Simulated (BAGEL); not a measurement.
# PBE0/6-31G(d) (density fitting with cc-pvqz-jkfit, spherical functions) run of C2H7AlO (SMILES C[CH2][AlH][OH])

What is the energy change on altering one bond length of C2H7AlO at PBE0/6-31G* (density fitting with cc-pvqz-jkfit, spherical functions)? 

The results are computed with BAGEL 1.2.2.

4 further runs of the same task are left out: 1 that didn't finish, 3 set aside as unsound or not needed.

### Step 1. The system as given

The species is C2H7AlO (11 atoms), meant as a singlet with charge 0. SMILES: `C[CH2][AlH][OH]`. The coordinates come from a PBE0-D4/def2-TZVP relaxation. This is one conformer, not always the lowest.

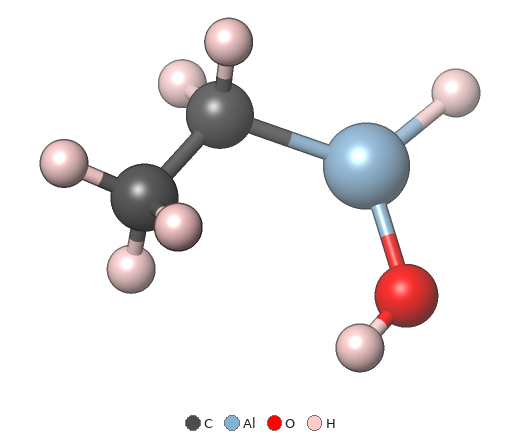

Viewed from a chosen angle; carbon dark grey, aluminium light blue, oxygen red, hydrogen pink.

### Step 2. The energy at PBE0/6-31G(d) (density fitting with cc-pvqz-jkfit, spherical functions)

The input, dft.json:

```json
{ "bagel": [

{
  "title": "molecule",
  "basis": "6-31gs.json",
  "df_basis": "cc-pvqz-jkfit",
  "angstrom": true,
  "geometry": [
    { "atom": "C", "xyz": [      -1.111600,       0.829400,       0.106400 ] },
    { "atom": "C", "xyz": [       0.175900,       0.388000,       0.802000 ] },
    { "atom": "Al", "xyz": [       1.254500,      -0.947900,      -0.137800 ] },
    { "atom": "O", "xyz": [       0.762600,      -1.576800,      -1.639300 ] },
    { "atom": "H", "xyz": [      -1.791000,      -0.011900,      -0.058700 ] },
    { "atom": "H", "xyz": [      -1.662600,       1.575000,       0.687600 ] },
    { "atom": "H", "xyz": [      -0.910600,       1.273300,      -0.872900 ] },
    { "atom": "H", "xyz": [      -0.049300,      -0.010000,       1.800700 ] },
    { "atom": "H", "xyz": [       0.818800,       1.256800,       0.997900 ] },
    { "atom": "H", "xyz": [       2.622300,      -1.522700,       0.412400 ] },
    { "atom": "H", "xyz": [      -0.043800,      -1.310100,      -2.077800 ] }
  ]
},

{
  "title": "ks",
  "xc_func": "pbe0"
},

{
  "title": "print",
  "file": "orbitals.molden",
  "orbitals": true
}

]}
```

The basis set 6-31G* is read from a file made from the Basis Set Exchange's data (not shown).

Launch:

```sh
$ BAGEL_NUM_THREADS=1 BAGEL dft.json > dft.out
```

The program printed:

```text
* using 1 threads per process

  ===============================================================
  ===============================================================

  *** Geometry ***

  { "atom" : "C", "xyz" : [     -2.100620,      1.567339,      0.201067 ] },
  { "atom" : "C", "xyz" : [      0.332403,      0.733214,      1.515560 ] },
  { "atom" : "Al", "xyz" : [      2.370661,     -1.791271,     -0.260404 ] },
  { "atom" : "O", "xyz" : [      1.441105,     -2.979720,     -3.097828 ] },
  { "atom" : "H", "xyz" : [     -3.384499,     -0.022488,     -0.110927 ] },
  { "atom" : "H", "xyz" : [     -3.141859,      2.976319,      1.299376 ] },
  { "atom" : "H", "xyz" : [     -1.720785,      2.406188,     -1.649542 ] },
  { "atom" : "H", "xyz" : [     -0.093163,     -0.018897,      3.402830 ] },
  { "atom" : "H", "xyz" : [      1.547308,      2.375008,      1.885758 ] },
  { "atom" : "H", "xyz" : [      4.955429,     -2.877486,      0.779323 ] },
  { "atom" : "H", "xyz" : [     -0.082770,     -2.475730,     -3.926473 ] },

  Number of auxiliary basis functions:      823

  Since a DF basis is specified, we compute 2- and 3-index integrals:
    o Being stored without compression. Storage requirement is 0.036 GB

  Number of basis functions:       74
  Number of electrons      :       40

    * METHOD: MOLECULE                             0.54

  *** Kohn-Sham DFT ***

    * Removing 20500 points whose weight is below 1.00e-10
    * Grid points: 143466

  === Nuclear Repulsion ===
   154.6978061341

       - DIIS with orbital gradients will be used.

  === KS iteration (pbe0 / 6-31gs.json) ===
      0       -368.51316590          0.13158994           0.41
      1       -346.87362343          0.14950185           0.36
      2       -324.87226858          0.17212041           0.36
      3       -360.95994628          0.19121831           0.36
      4       -390.94316119          0.08405529           0.39
      5       -397.47270761          0.02789957           0.36
      6       -397.66105809          0.01842990           0.35
      7       -397.79727866          0.00185856           0.35
      8       -397.79831664          0.00083281           0.37
      9       -397.79857329          0.00012223           0.36
     10       -397.79857978          0.00001147           0.36
     11       -397.79857980          0.00000909           0.36
     12       -397.79857983          0.00000151           0.36
     13       -397.79857984          0.00000039           0.36
     14       -397.79857984          0.00000025           0.35
     15       -397.79857984          0.00000005           0.35
     16       -397.79857984          0.00000003           0.36
     17       -397.79857984          0.00000000           0.37
    * SCF iteration converged.

    * Permanent dipole moment:
           (    0.608124,    -0.489592,    -0.121490) a.u.

    * METHOD: KS                                   7.17

    * METHOD: PRINT                                0.00

  ===============================================================
```

Run time: 8.1 s. Hardware: 1 thread of Intel Xeon 6975P-C (Granite Rapids), shared host; peak memory 0.51 GiB.

### Step 3. The distorted shape at the same level

The input, job.json:

```json
{ "bagel": [

{
  "title": "molecule",
  "basis": "6-31gs.json",
  "df_basis": "cc-pvqz-jkfit",
  "angstrom": true,
  "geometry": [
    { "atom": "C", "xyz": [   -1.497879,    0.961830,   -0.102296 ] },
    { "atom": "C", "xyz": [    0.175900,    0.388000,    0.802000 ] },
    { "atom": "Al", "xyz": [    1.254500,   -0.947900,   -0.137800 ] },
    { "atom": "O", "xyz": [    0.762600,   -1.576800,   -1.639300 ] },
    { "atom": "H", "xyz": [   -2.177279,    0.120530,   -0.267396 ] },
    { "atom": "H", "xyz": [   -2.048879,    1.707430,    0.478904 ] },
    { "atom": "H", "xyz": [   -1.296879,    1.405730,   -1.081596 ] },
    { "atom": "H", "xyz": [   -0.049300,   -0.010000,    1.800700 ] },
    { "atom": "H", "xyz": [    0.818800,    1.256800,    0.997900 ] },
    { "atom": "H", "xyz": [    2.622300,   -1.522700,    0.412400 ] },
    { "atom": "H", "xyz": [   -0.043800,   -1.310100,   -2.077800 ] }
  ]
},
{ "title": "ks", "xc_func": "pbe0" },
{ "title": "print", "file": "orbitals.molden", "orbitals": true }

]}
```

The basis set 6-31G* is read from a file made from the Basis Set Exchange's data (not shown).

Launch:

```sh
$ BAGEL_NUM_THREADS=1 BAGEL job.json > job.out
```

The program printed:

```text
* using 1 threads per process

  ===============================================================
  ===============================================================

  *** Geometry ***

  { "atom" : "C", "xyz" : [     -2.830581,      1.817595,     -0.193311 ] },
  { "atom" : "C", "xyz" : [      0.332403,      0.733214,      1.515560 ] },
  { "atom" : "Al", "xyz" : [      2.370661,     -1.791271,     -0.260404 ] },
  { "atom" : "O", "xyz" : [      1.441105,     -2.979720,     -3.097828 ] },
  { "atom" : "H", "xyz" : [     -4.114461,      0.227769,     -0.505305 ] },
  { "atom" : "H", "xyz" : [     -3.871820,      3.226575,      0.904997 ] },
  { "atom" : "H", "xyz" : [     -2.450746,      2.656445,     -2.043920 ] },
  { "atom" : "H", "xyz" : [     -0.093163,     -0.018897,      3.402830 ] },
  { "atom" : "H", "xyz" : [      1.547308,      2.375008,      1.885758 ] },
  { "atom" : "H", "xyz" : [      4.955429,     -2.877486,      0.779323 ] },
  { "atom" : "H", "xyz" : [     -0.082770,     -2.475730,     -3.926473 ] },

  Number of auxiliary basis functions:      823

  Since a DF basis is specified, we compute 2- and 3-index integrals:
    o Being stored without compression. Storage requirement is 0.036 GB

  Number of basis functions:       74
  Number of electrons      :       40

    * METHOD: MOLECULE                             0.54

  *** Kohn-Sham DFT ***

    * Removing 19472 points whose weight is below 1.00e-10
    * Grid points: 144494

  === Nuclear Repulsion ===
   147.5063373874

       - DIIS with orbital gradients will be used.

  === KS iteration (pbe0 / 6-31gs.json) ===
      0       -361.85740968          0.12707175           0.40
      1       -232.47727609          0.20019786           0.37
      2       -306.73575350          0.12045890           0.35
      3       -350.50672039          0.13512508           0.34
      4       -393.60379179          0.06999549           0.39
      5       -392.13553065          0.08732800           0.36
      6       -393.29498451          0.07738189           0.34
      7       -376.76535664          0.11482031           0.36
      8       -388.65731159          0.09252571           0.36
      9       -397.69006086          0.01007506           0.35
     10       -397.72828268          0.00605590           0.36
     11       -397.74262258          0.00134687           0.35
     12       -397.74334282          0.00031511           0.35
     13       -397.74337598          0.00015416           0.35
     14       -397.74338321          0.00007925           0.35
     15       -397.74338597          0.00000532           0.36
     16       -397.74338598          0.00000406           0.35
     17       -397.74338598          0.00000104           0.36
     18       -397.74338598          0.00000019           0.36
     19       -397.74338598          0.00000009           0.36
     20       -397.74338598          0.00000003           0.36
     21       -397.74338598          0.00000001           0.36
    * SCF iteration converged.

    * Permanent dipole moment:
           (    0.614287,    -0.497250,    -0.126489) a.u.

    * METHOD: KS                                   8.51

    * METHOD: PRINT                                0.01

  ===============================================================
```

Wall time 9.3 s (1 thread of Intel Xeon 6975P-C (Granite Rapids), shared host); peak memory 0.52 GiB.

### Step 4. What came out

Level: PBE0/6-31G* (density fitting with cc-pvqz-jkfit, spherical functions).

```
                                                         quantity          value
                                        first shape: total energy  -397.79858 Eh
                                       first shape: dipole moment         2.01 D
                                         first shape: HOMO energy       -7.35 eV
                                         first shape: LUMO energy       -0.27 eV
                                       first shape: HOMO–LUMO gap        7.08 eV
                                    distorted shape: total energy  -397.74339 Eh
                                   distorted shape: dipole moment         2.03 D
                                     distorted shape: HOMO energy       -7.52 eV
                                     distorted shape: LUMO energy       -0.22 eV
                                   distorted shape: HOMO–LUMO gap        7.30 eV
energy change with the C1–C2 bond stretched from 1.529 to 1.987 Å       1.502 eV
```

With the C1–C2 bond stretched from 1.529 to 1.987 Å the energy rises by 1.50 eV (35 kcal/mol). The first shape isn't relaxed at this level, so the change isn't measured from a minimum.
